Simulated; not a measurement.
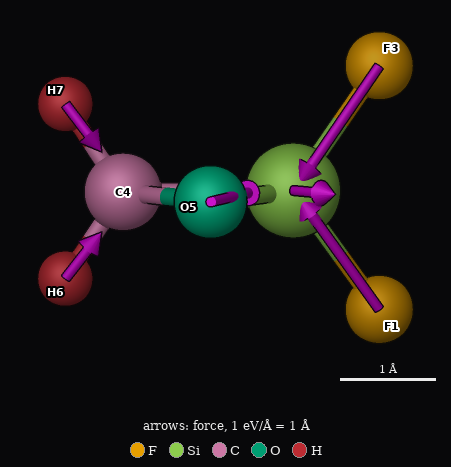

Starting geometry of CH2F2OSi with the computed forces as purple arrows. A ball-and-stick model, seen at a tilt.

The start comes from PBE-D4/def2-SVP.

Theory: RKS PBE0-D4/def2-TZVP.

Input file:
```yaml
crystal:
  periodic: [false, false, false]
  atoms:
    - {symbol: F, position_ang: [0.742758, -1.268512, 1.645479]}
    - {symbol: Si, position_ang: [0.119173, -0.785843, 0.236101]}
    - {symbol: F, position_ang: [-0.568207, -2.097194, -0.408901]}
    - {symbol: C, position_ang: [-0.259938, 0.916441, -0.208642]}
    - {symbol: O, position_ang: [1.012311, 0.214347, -0.737304]}
    - {symbol: H, position_ang: [-0.022512, 1.773462, 0.450228]}
    - {symbol: H, position_ang: [-0.962386, 1.179298, -1.022560]}
basis:
  gaussian: {orbitals: def2-TZVP}
hamiltonian: {xc: pbe0, dispersion: d4}
relax: {f_tol: 0.005, max_steps: 150}
```

Command:
```bash
dft run in.yaml --threads 2 --pin off --events-out ev --progress --plain --max-ram 4352MiB
```

Is this structure relaxed? If not, where do the atoms go?

It isn't relaxed: the largest force vector, on F atoms, is 1.54 eV/Å. The atoms end up moving mostly along the starting forces (cosine between the two patterns 0.88). The largest moves after the best rigid fit, 0.052 Å, are those of F1 and F3. By element the largest moves are F 0.052 Å, H 0.032 Å, O 0.029 Å, C 0.022 Å, Si 0.014 Å. Near-neighbour distances that change, for instance: F1–Si2 1.615 → 1.571 Å, Si2–O5 1.657 → 1.614 Å, Si2–C4 1.800 → 1.775 Å, C4–H6 1.107 → 1.087 Å. Over 5 accepted moves (6 points after the start) the energy falls by 11.8 kJ/mol. The largest force component goes from 1.3 to 0.003 eV/Å. The line search rejected the trial step at point 5 of the run, counted from 0.

Timing: the PBE0-D4/def2-TZVP relaxation behind this (7 atoms in its input) took 22 s (wall time) on 2 threads of Arm Neoverse V2. The host was shared with other jobs. The program was a development build.
